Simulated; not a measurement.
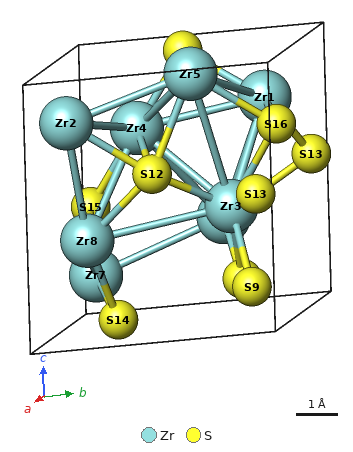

An amorphous cell of composition ZrS (coarse preliminary run), before the relaxation. A ball-and-stick model of the cell of the calculation, seen slightly off an axis.

Case: atoms packed at random at 1.25 times the crystal's volume, relaxed further on a centred mesh.

Theory: DFT PBE, scalar-relativistic, plane waves, PAW.

Input file:
```yaml
crystal:
  lattice:
    - [6.9571315265, 0.1972271249, 0.4617368674]
    - [0.1675794611, 6.3327431207, 0.4310841631]
    - [0.4806244259, 0.4563377798, 6.930425296]
  atoms:
    - { symbol: Zr, position: [0.2387712234, 0.8067963088, 0.7744622604] }
    - { symbol: Zr, position: [0.8761380521, 0.143962929, 0.8278676068] }
    - { symbol: Zr, position: [0.5452453786, 0.7304841157, 0.4208942822] }
    - { symbol: Zr, position: [0.3965316125, 0.3196715763, 0.7236131498] }
    - { symbol: Zr, position: [0.7116610183, 0.6172682607, 0.9471155293] }
    - { symbol: Zr, position: [0.045501019, 0.5816250654, 0.3180372889] }
    - { symbol: Zr, position: [0.1711429197, 0.0846299565, 0.1623569792] }
    - { symbol: Zr, position: [0.7325679561, 0.1828290119, 0.3668442717] }
    - { symbol: S, position: [0.8435911752, 0.8735395315, 0.1541476631] }
    - { symbol: S, position: [0.0777437771, 0.441592973, 0.9541206667] }
    - { symbol: S, position: [0.3655939605, 0.7249754565, 0.1245645949] }
    - { symbol: S, position: [0.7728330435, 0.4634694362, 0.5967000702] }
    - { symbol: S, position: [0.001130208, 0.9357626991, 0.51710493] }
    - { symbol: S, position: [0.5558410529, 0.2596502765, 0.04035733] }
    - { symbol: S, position: [0.3655609882, 0.1155378562, 0.4437241505] }
    - { symbol: S, position: [0.5961098261, 0.9342903825, 0.7176329581] }
  symmetry: { detect: false }
basis:
  ecutwfc: 420
kpoints:
  mp_grid: { grid: [3, 3, 3] }
hamiltonian:
  xc: pbe
scf:
  occupations: { method: gaussian, width: 0.1 }
  lower_state_search: "off"
output:
  forces: true
  stress: true
  eigenvalues: true
relax:
  adjacent_minimum: "off"
  f_tol: 0.04
  max_steps: 25
  cell: { stress_tol: 0.3 }
```

Command:
```bash
dft run input.yaml --threads 2 --pin off --max-ram 5120MiB --backend cpu --events-out ev --progress --plain --runs-dir out
```

**Where does the relaxation end?**

The energy falls by 36.9 meV per cell of the calculation in 4 accepted moves (5 points after the start). Largest force component: 0.23 eV/Å at the start, 0.022 eV/Å at the end. Pressure: 0.09 GPa at the start and 0.05 GPa at the end. At 1 point the geometry stayed and the basis and grid were re-selected for the new cell (energy shift of less than 0.05 meV per cell of the calculation at most each time). The largest move relative to the cell is that of S15, 0.078 Å roughly along [0 −2 1]. By element the largest moves are S 0.078 Å, Zr 0.060 Å. The drawn cell changes at constant volume: a 6.975 → 6.970 Å (−0.1 %), b 6.350 → 6.362 Å (+0.2 %), c 6.962 → 6.955 Å (−0.1 %), α 82.3° → 82.6°, β 82.1° → 81.8°, γ 86.6° → 86.9°. Near-neighbour distances that change, for instance: Zr6–Zr7 3.359 → 3.432 Å, Zr1–S15 2.891 → 2.820 Å, Zr3–Zr6 3.563 → 3.496 Å, Zr4–S12 2.817 → 2.751 Å. Among the angles between lasting bonds that change: Zr2–S12–Zr3 158.4° → 161.9°, Zr1–S15–Zr7 109.6° → 113.1°, Zr7–S15–Zr8 119.3° → 116.4°.

History of the run:

```json
{"step": "0", "E − E(0), meV/atom": "0.00", "largest force component, eV/Å": "0.2300", "pressure, GPa": "0.09", "volume, Å³/atom": "18.901", "note": ""}
{"step": "1", "E − E(0), meV/atom": "-0.63", "largest force component, eV/Å": "0.2866", "pressure, GPa": "-0.09", "volume, Å³/atom": "18.933", "note": ""}
{"step": "2", "E − E(0), meV/atom": "-1.92", "largest force component, eV/Å": "0.0986", "pressure, GPa": "-0.03", "volume, Å³/atom": "18.908", "note": ""}
{"step": "3", "E − E(0), meV/atom": "-2.01", "largest force component, eV/Å": "0.1248", "pressure, GPa": "-0.17", "volume, Å³/atom": "18.940", "note": ""}
{"step": "4", "E − E(0), meV/atom": "-2.30", "largest force component, eV/Å": "0.0223", "pressure, GPa": "0.05", "volume, Å³/atom": "18.908", "note": ""}
{"step": "5", "E − E(0), meV/atom": "-2.30", "largest force component, eV/Å": "0.0224", "pressure, GPa": "0.05", "volume, Å³/atom": "18.908", "note": "same geometry, new basis"}
```

The structure at the end:

```
Zr S
1.0
     6.95065    0.17985    0.48159
     0.15367    6.34720    0.41233
     0.49989    0.43579    6.92309
Zr S
8 8
Direct
  0.24244 0.80648 0.77514
  0.87757 0.14623 0.82498
  0.54831 0.73238 0.41655
  0.39774 0.31837 0.72497
  0.71314 0.61601 0.94776
  0.03886 0.58201 0.31840
  0.17530 0.09272 0.16141
  0.73205 0.18424 0.36223
  0.84641 0.87680 0.15111
  0.07773 0.44199 0.95093
  0.36264 0.72713 0.12677
  0.76501 0.46150 0.59736
  0.00207 0.93246 0.51696
  0.55476 0.26043 0.04411
  0.36460 0.10467 0.45029
  0.59731 0.93267 0.72057
```

The end point in the same view:

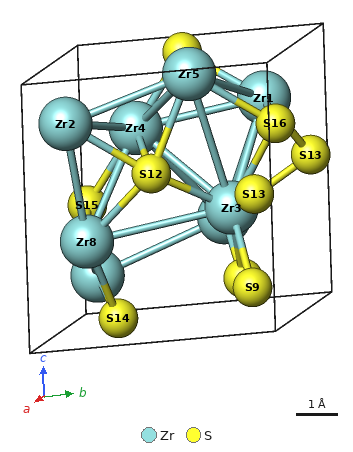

Limits of the set-up: the periodic images lie only 6.3 Å apart, so the values are limited by the cell's size.

Timing: the PBE cell relaxation behind this (16 atoms in its input) took 4.3 min of wall time on 2 threads of Intel Xeon at 2.5 GHz (Skylake/Cascade Lake), with a peak memory of 0.81 GiB. The host was shared with other jobs. The program was a development build.
